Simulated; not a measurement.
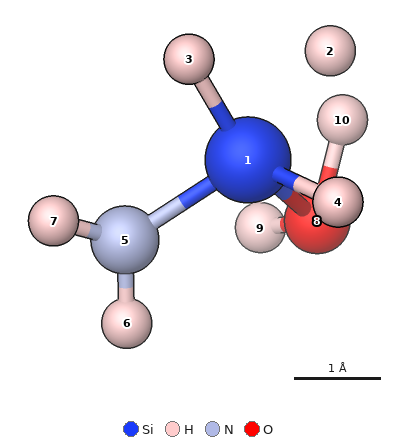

**Figure 1.** The structure as given in the input (ball-and-stick view, seen at a tilt; atoms are numbered from 1 in the order of the input). Bond lengths as drawn: H–N 1.01 Å, H–O 0.97 to 1.22 Å, H–Si 1.48 to 1.50 Å, N–Si 1.74 Å and O–Si 1.90 Å.

**SiNH₇O: molecular dynamics (part 1 of 3)**

SiNH₇O, computed with RKS PBE0/6-31G*.

It belongs to a series of runs on one base structure; here: dynamics from the highest image of the converged band. Figures and captions count atoms from 1; the log counts them from 0 in places.

## Input file
```yaml
crystal:
  periodic: [false, false, false]
  atoms:
    - { symbol: Si, position_ang: [-0.323342, -0.1027, -0.06264] }
    - { symbol: H, position_ang: [0.023966, 0.49242, 1.574098] }
    - { symbol: H, position_ang: [1.134831, -0.446302, -0.044108] }
    - { symbol: H, position_ang: [-0.491574, 1.215581, -0.721087] }
    - { symbol: "N", position_ang: [-0.855113, -1.557638, -0.845064] }
    - { symbol: H, position_ang: [-1.791107, -1.677599, -1.208186] }
    - { symbol: H, position_ang: [-0.177034, -2.09956, -1.361868] }
    - { symbol: O, position_ang: [-1.946009, -0.016507, 0.930251] }
    - { symbol: H, position_ang: [-2.218019, -0.908672, 1.203238] }
    - { symbol: H, position_ang: [-1.0024, 0.341777, 1.613967] }
basis:
  gaussian: { orbitals: "6-31G*" }
hamiltonian:
  xc: pbe0
md:
  timestep: 0.5
  n_steps: 200
  ensemble: nve
  temperature: 300.0
  initial_velocities: maxwell_boltzmann
  seed: 11050
```

Machine: 1 thread of Intel Xeon (Granite Rapids), 32 GiB of memory available, shared host.

Run as:
```bash
dft run input.yaml --threads 1 --pin off --max-ram 2048MiB --backend cpu --events-out ev --progress --plain --runs-dir out
```

## The program's output
```
Engine: dft, x86_64-unknown-linux-gnu
Functional definition: PBE0
  parameter a = 0.25
  parameter kappa = 0.804
  parameter beta = 0.06672455060314922
  exchange = (1 - a)*pbe_x(kappa = kappa, mu = beta*pi^2/3) + a*exact_x
  correlation = pbe_c(beta = beta)
712 factors; integrals over basis functions are off by at most 6.4e-4 eV
mean field evaluation 1: about -11512.3007 eV, gradient 6.1e1 eV
mean field evaluation 2: about -11503.1778 eV, gradient 8.9e1 eV
mean field evaluation 4: about -11519.1295 eV, gradient 3.6e0 eV
mean field evaluation 8: about -11519.1723 eV, gradient 2.3e-2 eV
mean field -11519.17231774 eV, -423.3217747015 hartree, gradient 2.6e-5 eV, S^2 0.000000; 0 other end points of the search recorded, 0 dependent functions left out
the calculation of the forces begins
reference -11519.17234045 eV, -423.3217755362 hartree; 18, 18 occupied and 45, 45 virtual orbitals, 712 factors
md step     0: t =     0.00 fs  T =   300.0 K  F+E_penalty+E_count = -11519.17231774 eV  E_kin = 0.310224 eV  conserved = -11518.86209374 eV  (23 SCF iters)
these checks for a lower state are left out or cut short: starts, cluster_reference, orbital_swaps, neighbouring_geometries, increment
712 factors; integrals over basis functions are off by at most 6.7e-4 eV
mean field evaluation 16: about -11519.1471 eV, gradient 3.5e-3 eV
mean field -11519.16479036 eV, -423.3214980753 hartree, gradient 6.4e-6 eV, S^2 0.000000; 0 other end points of the search recorded, 0 dependent functions left out
the calculation of the forces begins
reference -11519.16481304 eV, -423.3214989089 hartree; 18, 18 occupied and 45, 45 virtual orbitals, 712 factors
md step     1: t =     0.50 fs  T =   292.9 K  F+E_penalty+E_count = -11519.16479036 eV  E_kin = 0.302879 eV  conserved = -11518.86191158 eV  (27 SCF iters)
[... from here on the SCF iterations and repeated set-up lines of each step are left out, up to the last step ...]
md step     2: t =     1.00 fs  T =   273.9 K  F+E_penalty+E_count = -11519.14473955 eV  E_kin = 0.283229 eV  conserved = -11518.86151018 eV  (27 SCF iters)
md step     3: t =     1.50 fs  T =   248.7 K  F+E_penalty+E_count = -11519.11826377 eV  E_kin = 0.257207 eV  conserved = -11518.86105694 eV  (27 SCF iters)
md step     4: t =     2.00 fs  T =   223.9 K  F+E_penalty+E_count = -11519.09231177 eV  E_kin = 0.231578 eV  conserved = -11518.86073400 eV  (28 SCF iters)
md step     5: t =     2.50 fs  T =   204.3 K  F+E_penalty+E_count = -11519.07189900 eV  E_kin = 0.211258 eV  conserved = -11518.86064071 eV  (29 SCF iters)
md step     6: t =     3.00 fs  T =   191.3 K  F+E_penalty+E_count = -11519.05856933 eV  E_kin = 0.197822 eV  conserved = -11518.86074752 eV  (29 SCF iters)
md step     7: t =     3.50 fs  T =   183.6 K  F+E_penalty+E_count = -11519.05077919 eV  E_kin = 0.189841 eV  conserved = -11518.86093864 eV  (28 SCF iters)
md step     8: t =     4.00 fs  T =   178.4 K  F+E_penalty+E_count = -11519.04561666 eV  E_kin = 0.184522 eV  conserved = -11518.86109416 eV  (28 SCF iters)
md step     9: t =     4.50 fs  T =   173.6 K  F+E_penalty+E_count = -11519.04065734 eV  E_kin = 0.179514 eV  conserved = -11518.86114292 eV  (28 SCF iters)
md step    10: t =     5.00 fs  T =   168.3 K  F+E_penalty+E_count = -11519.03510849 eV  E_kin = 0.174035 eV  conserved = -11518.86107346 eV  (28 SCF iters)
md step    11: t =     5.50 fs  T =   163.5 K  F+E_penalty+E_count = -11519.03002497 eV  E_kin = 0.169101 eV  conserved = -11518.86092364 eV  (29 SCF iters)
md step    12: t =     6.00 fs  T =   161.4 K  F+E_penalty+E_count = -11519.02771977 eV  E_kin = 0.166951 eV  conserved = -11518.86076913 eV  (29 SCF iters)
md step    13: t =     6.50 fs  T =   164.3 K  F+E_penalty+E_count = -11519.03056085 eV  E_kin = 0.169855 eV  conserved = -11518.86070632 eV  (29 SCF iters)
md step    14: t =     7.00 fs  T =   172.8 K  F+E_penalty+E_count = -11519.03948080 eV  E_kin = 0.178669 eV  conserved = -11518.86081157 eV  (29 SCF iters)
md step    15: t =     7.50 fs  T =   185.4 K  F+E_penalty+E_count = -11519.05282768 eV  E_kin = 0.191735 eV  conserved = -11518.86109278 eV  (28 SCF iters)
md step    16: t =     8.00 fs  T =   198.1 K  F+E_penalty+E_count = -11519.06629910 eV  E_kin = 0.204838 eV  conserved = -11518.86146121 eV  (24 SCF iters)
md step    17: t =     8.50 fs  T =   205.6 K  F+E_penalty+E_count = -11519.07434360 eV  E_kin = 0.212586 eV  conserved = -11518.86175724 eV  (29 SCF iters)
md step    18: t =     9.00 fs  T =   203.9 K  F+E_penalty+E_count = -11519.07262252 eV  E_kin = 0.210800 eV  conserved = -11518.86182223 eV  (29 SCF iters)
md step    19: t =     9.50 fs  T =   192.3 K  F+E_penalty+E_count = -11519.06041629 eV  E_kin = 0.198832 eV  conserved = -11518.86158429 eV  (28 SCF iters)
md step    20: t =    10.00 fs  T =   174.6 K  F+E_penalty+E_count = -11519.04167365 eV  E_kin = 0.180563 eV  conserved = -11518.86111105 eV  (28 SCF iters)
md step    21: t =    10.50 fs  T =   158.0 K  F+E_penalty+E_count = -11519.02392941 eV  E_kin = 0.163339 eV  conserved = -11518.86058996 eV  (28 SCF iters)
md step    22: t =    11.00 fs  T =   150.1 K  F+E_penalty+E_count = -11519.01541413 eV  E_kin = 0.155179 eV  conserved = -11518.86023547 eV  (28 SCF iters)
md step    23: t =    11.50 fs  T =   156.3 K  F+E_penalty+E_count = -11519.02178247 eV  E_kin = 0.161607 eV  conserved = -11518.86017530 eV  (27 SCF iters)
md step    24: t =    12.00 fs  T =   177.7 K  F+E_penalty+E_count = -11519.04416215 eV  E_kin = 0.183766 eV  conserved = -11518.86039626 eV  (27 SCF iters)
md step    25: t =    12.50 fs  T =   211.3 K  F+E_penalty+E_count = -11519.07932345 eV  E_kin = 0.218541 eV  conserved = -11518.86078285 eV  (27 SCF iters)
md step    26: t =    13.00 fs  T =   251.7 K  F+E_penalty+E_count = -11519.12144944 eV  E_kin = 0.260258 eV  conserved = -11518.86119117 eV  (27 SCF iters)
md step    27: t =    13.50 fs  T =   292.9 K  F+E_penalty+E_count = -11519.16440149 eV  E_kin = 0.302902 eV  conserved = -11518.86149950 eV  (27 SCF iters)
md step    28: t =    14.00 fs  T =   330.8 K  F+E_penalty+E_count = -11519.20365992 eV  E_kin = 0.342034 eV  conserved = -11518.86162632 eV  (27 SCF iters)
md step    29: t =    14.50 fs  T =   363.7 K  F+E_penalty+E_count = -11519.23759211 eV  E_kin = 0.376049 eV  conserved = -11518.86154262 eV  (27 SCF iters)
md step    30: t =    15.00 fs  T =   393.1 K  F+E_penalty+E_count = -11519.26783357 eV  E_kin = 0.406542 eV  conserved = -11518.86129169 eV  (27 SCF iters)
md step    31: t =    15.50 fs  T =   423.1 K  F+E_penalty+E_count = -11519.29850016 eV  E_kin = 0.437497 eV  conserved = -11518.86100336 eV  (27 SCF iters)
md step    32: t =    16.00 fs  T =   457.7 K  F+E_penalty+E_count = -11519.33412571 eV  E_kin = 0.473269 eV  conserved = -11518.86085645 eV  (27 SCF iters)
md step    33: t =    16.50 fs  T =   499.0 K  F+E_penalty+E_count = -11519.37694876 eV  E_kin = 0.515965 eV  conserved = -11518.86098423 eV  (27 SCF iters)
md step    34: t =    17.00 fs  T =   545.0 K  F+E_penalty+E_count = -11519.42499305 eV  E_kin = 0.563622 eV  conserved = -11518.86137139 eV  (24 SCF iters)
md step    35: t =    17.50 fs  T =   590.5 K  F+E_penalty+E_count = -11519.47241064 eV  E_kin = 0.610573 eV  conserved = -11518.86183796 eV  (27 SCF iters)
md step    36: t =    18.00 fs  T =   628.7 K  F+E_penalty+E_count = -11519.51227719 eV  E_kin = 0.650141 eV  conserved = -11518.86213646 eV  (27 SCF iters)
md step    37: t =    18.50 fs  T =   655.9 K  F+E_penalty+E_count = -11519.54033771 eV  E_kin = 0.678233 eV  conserved = -11518.86210483 eV  (27 SCF iters)
md step    38: t =    19.00 fs  T =   672.7 K  F+E_penalty+E_count = -11519.55743426 eV  E_kin = 0.695672 eV  conserved = -11518.86176273 eV  (27 SCF iters)
md step    39: t =    19.50 fs  T =   684.5 K  F+E_penalty+E_count = -11519.56916386 eV  E_kin = 0.707870 eV  conserved = -11518.86129406 eV  (27 SCF iters)
md step    40: t =    20.00 fs  T =   698.4 K  F+E_penalty+E_count = -11519.58308777 eV  E_kin = 0.722169 eV  conserved = -11518.86091839 eV  (27 SCF iters)
md step    41: t =    20.50 fs  T =   720.0 K  F+E_penalty+E_count = -11519.60534686 eV  E_kin = 0.744581 eV  conserved = -11518.86076612 eV  (27 SCF iters)
md step    42: t =    21.00 fs  T =   752.1 K  F+E_penalty+E_count = -11519.63856620 eV  E_kin = 0.777726 eV  conserved = -11518.86084059 eV  (27 SCF iters)
md step    43: t =    21.50 fs  T =   793.6 K  F+E_penalty+E_count = -11519.68168453 eV  E_kin = 0.820618 eV  conserved = -11518.86106678 eV  (27 SCF iters)
md step    44: t =    22.00 fs  T =   841.0 K  F+E_penalty+E_count = -11519.73106418 eV  E_kin = 0.869711 eV  conserved = -11518.86135351 eV  (27 SCF iters)
md step    45: t =    22.50 fs  T =   890.0 K  F+E_penalty+E_count = -11519.78195001 eV  E_kin = 0.920331 eV  conserved = -11518.86161920 eV  (27 SCF iters)
md step    46: t =    23.00 fs  T =   936.2 K  F+E_penalty+E_count = -11519.82984255 eV  E_kin = 0.968057 eV  conserved = -11518.86178576 eV  (28 SCF iters)
md step    47: t =    23.50 fs  T =   976.7 K  F+E_penalty+E_count = -11519.87176782 eV  E_kin = 1.009977 eV  conserved = -11518.86179072 eV  (27 SCF iters)
md step    48: t =    24.00 fs  T =  1011.1 K  F+E_penalty+E_count = -11519.90721618 eV  E_kin = 1.045583 eV  conserved = -11518.86163340 eV  (27 SCF iters)
md step    49: t =    24.50 fs  T =  1041.2 K  F+E_penalty+E_count = -11519.93809452 eV  E_kin = 1.076678 eV  conserved = -11518.86141653 eV  (27 SCF iters)
md step    50: t =    25.00 fs  T =  1069.4 K  F+E_penalty+E_count = -11519.96717392 eV  E_kin = 1.105862 eV  conserved = -11518.86131221 eV  (27 SCF iters)
md step    51: t =    25.50 fs  T =  1096.7 K  F+E_penalty+E_count = -11519.99557323 eV  E_kin = 1.134127 eV  conserved = -11518.86144668 eV  (27 SCF iters)
md step    52: t =    26.00 fs  T =  1121.0 K  F+E_penalty+E_count = -11520.02099879 eV  E_kin = 1.159220 eV  conserved = -11518.86177891 eV  (24 SCF iters)
md step    53: t =    26.50 fs  T =  1137.6 K  F+E_penalty+E_count = -11520.03844596 eV  E_kin = 1.176348 eV  conserved = -11518.86209785 eV  (27 SCF iters)
md step    54: t =    27.00 fs  T =  1142.3 K  F+E_penalty+E_count = -11520.04335495 eV  E_kin = 1.181196 eV  conserved = -11518.86215916 eV  (27 SCF iters)
md step    55: t =    27.50 fs  T =  1134.7 K  F+E_penalty+E_count = -11520.03519985 eV  E_kin = 1.173340 eV  conserved = -11518.86185939 eV  (27 SCF iters)
md step    56: t =    28.00 fs  T =  1119.5 K  F+E_penalty+E_count = -11520.01896128 eV  E_kin = 1.157646 eV  conserved = -11518.86131540 eV  (27 SCF iters)
md step    57: t =    28.50 fs  T =  1104.9 K  F+E_penalty+E_count = -11520.00332435 eV  E_kin = 1.142536 eV  conserved = -11518.86078860 eV  (27 SCF iters)
md step    58: t =    29.00 fs  T =  1098.7 K  F+E_penalty+E_count = -11519.99669772 eV  E_kin = 1.136182 eV  conserved = -11518.86051612 eV  (27 SCF iters)
md step    59: t =    29.50 fs  T =  1105.3 K  F+E_penalty+E_count = -11520.00358207 eV  E_kin = 1.143011 eV  conserved = -11518.86057120 eV  (27 SCF iters)
md step    60: t =    30.00 fs  T =  1124.2 K  F+E_penalty+E_count = -11520.02334690 eV  E_kin = 1.162484 eV  conserved = -11518.86086273 eV  (27 SCF iters)
md step    61: t =    30.50 fs  T =  1151.0 K  F+E_penalty+E_count = -11520.05150959 eV  E_kin = 1.190274 eV  conserved = -11518.86123523 eV  (27 SCF iters)
md step    62: t =    31.00 fs  T =  1180.3 K  F+E_penalty+E_count = -11520.08209717 eV  E_kin = 1.220538 eV  conserved = -11518.86155872 eV  (27 SCF iters)
md step    63: t =    31.50 fs  T =  1206.9 K  F+E_penalty+E_count = -11520.10973700 eV  E_kin = 1.247984 eV  conserved = -11518.86175278 eV  (27 SCF iters)
md step    64: t =    32.00 fs  T =  1227.4 K  F+E_penalty+E_count = -11520.13103650 eV  E_kin = 1.269263 eV  conserved = -11518.86177347 eV  (27 SCF iters)
md step    65: t =    32.50 fs  T =  1241.4 K  F+E_penalty+E_count = -11520.14532366 eV  E_kin = 1.283701 eV  conserved = -11518.86162232 eV  (27 SCF iters)
md step    66: t =    33.00 fs  T =  1250.6 K  F+E_penalty+E_count = -11520.15460686 eV  E_kin = 1.293232 eV  conserved = -11518.86137527 eV  (27 SCF iters)
md step    67: t =    33.50 fs  T =  1258.3 K  F+E_penalty+E_count = -11520.16239786 eV  E_kin = 1.301220 eV  conserved = -11518.86117798 eV  (27 SCF iters)
md step    68: t =    34.00 fs  T =  1267.2 K  F+E_penalty+E_count = -11520.17153397 eV  E_kin = 1.310363 eV  conserved = -11518.86117140 eV  (27 SCF iters)
md step    69: t =    34.50 fs  T =  1277.2 K  F+E_penalty+E_count = -11520.18214014 eV  E_kin = 1.320760 eV  conserved = -11518.86137980 eV  (27 SCF iters)
md step    70: t =    35.00 fs  T =  1285.8 K  F+E_penalty+E_count = -11520.19133487 eV  E_kin = 1.329671 eV  conserved = -11518.86166371 eV  (24 SCF iters)
md step    71: t =    35.50 fs  T =  1289.6 K  F+E_penalty+E_count = -11520.19532160 eV  E_kin = 1.333523 eV  conserved = -11518.86179826 eV  (27 SCF iters)
md step    72: t =    36.00 fs  T =  1287.2 K  F+E_penalty+E_count = -11520.19269415 eV  E_kin = 1.331065 eV  conserved = -11518.86162931 eV  (27 SCF iters)
md step    73: t =    36.50 fs  T =  1281.7 K  F+E_penalty+E_count = -11520.18662709 eV  E_kin = 1.325425 eV  conserved = -11518.86120166 eV  (27 SCF iters)
md step    74: t =    37.00 fs  T =  1279.7 K  F+E_penalty+E_count = -11520.18409879 eV  E_kin = 1.323347 eV  conserved = -11518.86075186 eV  (27 SCF iters)
md step    75: t =    37.50 fs  T =  1287.9 K  F+E_penalty+E_count = -11520.19229835 eV  E_kin = 1.331747 eV  conserved = -11518.86055168 eV  (27 SCF iters)
md step    76: t =    38.00 fs  T =  1309.2 K  F+E_penalty+E_count = -11520.21453552 eV  E_kin = 1.353816 eV  conserved = -11518.86071987 eV  (27 SCF iters)
md step    77: t =    38.50 fs  T =  1341.5 K  F+E_penalty+E_count = -11520.24840287 eV  E_kin = 1.387237 eV  conserved = -11518.86116605 eV  (27 SCF iters)
md step    78: t =    39.00 fs  T =  1378.4 K  F+E_penalty+E_count = -11520.28705773 eV  E_kin = 1.425366 eV  conserved = -11518.86169208 eV  (27 SCF iters)
md step    79: t =    39.50 fs  T =  1412.0 K  F+E_penalty+E_count = -11520.32220916 eV  E_kin = 1.460085 eV  conserved = -11518.86212377 eV  (27 SCF iters)
md step    80: t =    40.00 fs  T =  1435.6 K  F+E_penalty+E_count = -11520.34686478 eV  E_kin = 1.484499 eV  conserved = -11518.86236554 eV  (27 SCF iters)
md step    81: t =    40.50 fs  T =  1445.3 K  F+E_penalty+E_count = -11520.35693696 eV  E_kin = 1.494550 eV  conserved = -11518.86238685 eV  (26 SCF iters)
md step    82: t =    41.00 fs  T =  1440.5 K  F+E_penalty+E_count = -11520.35180742 eV  E_kin = 1.489605 eV  conserved = -11518.86220248 eV  (27 SCF iters)
md step    83: t =    41.50 fs  T =  1423.7 K  F+E_penalty+E_count = -11520.33409561 eV  E_kin = 1.472218 eV  conserved = -11518.86187762 eV  (27 SCF iters)
md step    84: t =    42.00 fs  T =  1399.4 K  F+E_penalty+E_count = -11520.30861792 eV  E_kin = 1.447093 eV  conserved = -11518.86152542 eV  (27 SCF iters)
md step    85: t =    42.50 fs  T =  1372.6 K  F+E_penalty+E_count = -11520.28063871 eV  E_kin = 1.419371 eV  conserved = -11518.86126750 eV  (27 SCF iters)
md step    86: t =    43.00 fs  T =  1347.0 K  F+E_penalty+E_count = -11520.25404745 eV  E_kin = 1.392881 eV  conserved = -11518.86116604 eV  (28 SCF iters)
md step    87: t =    43.50 fs  T =  1324.1 K  F+E_penalty+E_count = -11520.23044101 eV  E_kin = 1.369254 eV  conserved = -11518.86118728 eV  (27 SCF iters)
md step    88: t =    44.00 fs  T =  1304.0 K  F+E_penalty+E_count = -11520.20964473 eV  E_kin = 1.348417 eV  conserved = -11518.86122754 eV  (24 SCF iters)
md step    89: t =    44.50 fs  T =  1286.3 K  F+E_penalty+E_count = -11520.19127178 eV  E_kin = 1.330087 eV  conserved = -11518.86118432 eV  (28 SCF iters)
md step    90: t =    45.00 fs  T =  1271.8 K  F+E_penalty+E_count = -11520.17621611 eV  E_kin = 1.315180 eV  conserved = -11518.86103618 eV  (28 SCF iters)
md step    91: t =    45.50 fs  T =  1263.0 K  F+E_penalty+E_count = -11520.16689371 eV  E_kin = 1.306015 eV  conserved = -11518.86087822 eV  (27 SCF iters)
md step    92: t =    46.00 fs  T =  1261.9 K  F+E_penalty+E_count = -11520.16575936 eV  E_kin = 1.304894 eV  conserved = -11518.86086520 eV  (27 SCF iters)
md step    93: t =    46.50 fs  T =  1268.7 K  F+E_penalty+E_count = -11520.17299732 eV  E_kin = 1.311915 eV  conserved = -11518.86108200 eV  (27 SCF iters)
md step    94: t =    47.00 fs  T =  1280.2 K  F+E_penalty+E_count = -11520.18528939 eV  E_kin = 1.323833 eV  conserved = -11518.86145682 eV  (28 SCF iters)
md step    95: t =    47.50 fs  T =  1291.1 K  F+E_penalty+E_count = -11520.19688030 eV  E_kin = 1.335067 eV  conserved = -11518.86181344 eV  (27 SCF iters)
md step    96: t =    48.00 fs  T =  1296.0 K  F+E_penalty+E_count = -11520.20221105 eV  E_kin = 1.340213 eV  conserved = -11518.86199796 eV  (27 SCF iters)
md step    97: t =    48.50 fs  T =  1292.3 K  F+E_penalty+E_count = -11520.19830695 eV  E_kin = 1.336356 eV  conserved = -11518.86195118 eV  (27 SCF iters)
md step    98: t =    49.00 fs  T =  1280.4 K  F+E_penalty+E_count = -11520.18577943 eV  E_kin = 1.324080 eV  conserved = -11518.86169919 eV  (27 SCF iters)
md step    99: t =    49.50 fs  T =  1264.1 K  F+E_penalty+E_count = -11520.16846732 eV  E_kin = 1.307146 eV  conserved = -11518.86132149 eV  (27 SCF iters)
md step   100: t =    50.00 fs  T =  1248.7 K  F+E_penalty+E_count = -11520.15217171 eV  E_kin = 1.291239 eV  conserved = -11518.86093255 eV  (27 SCF iters)
md step   101: t =    50.50 fs  T =  1239.9 K  F+E_penalty+E_count = -11520.14281888 eV  E_kin = 1.282157 eV  conserved = -11518.86066221 eV  (27 SCF iters)
md step   102: t =    51.00 fs  T =  1241.5 K  F+E_penalty+E_count = -11520.14444080 eV  E_kin = 1.283835 eV  conserved = -11518.86060579 eV  (27 SCF iters)
md step   103: t =    51.50 fs  T =  1254.2 K  F+E_penalty+E_count = -11520.15773934 eV  E_kin = 1.296970 eV  conserved = -11518.86076941 eV  (27 SCF iters)
md step   104: t =    52.00 fs  T =  1275.5 K  F+E_penalty+E_count = -11520.18004694 eV  E_kin = 1.318990 eV  conserved = -11518.86105683 eV  (27 SCF iters)
md step   105: t =    52.50 fs  T =  1301.2 K  F+E_penalty+E_count = -11520.20683923 eV  E_kin = 1.345519 eV  conserved = -11518.86131975 eV  (27 SCF iters)
md step   106: t =    53.00 fs  T =  1327.4 K  F+E_penalty+E_count = -11520.23403042 eV  E_kin = 1.372594 eV  conserved = -11518.86143622 eV  (24 SCF iters)
md step   107: t =    53.50 fs  T =  1352.4 K  F+E_penalty+E_count = -11520.25984264 eV  E_kin = 1.398465 eV  conserved = -11518.86137730 eV  (27 SCF iters)
```

Time and hardware: the PBE0/6-31G* dynamics run behind this (10 atoms in its input) took 5.9 min on one thread of Intel Xeon 6975P-C (Granite Rapids). The machine was shared, and the program was a development build.
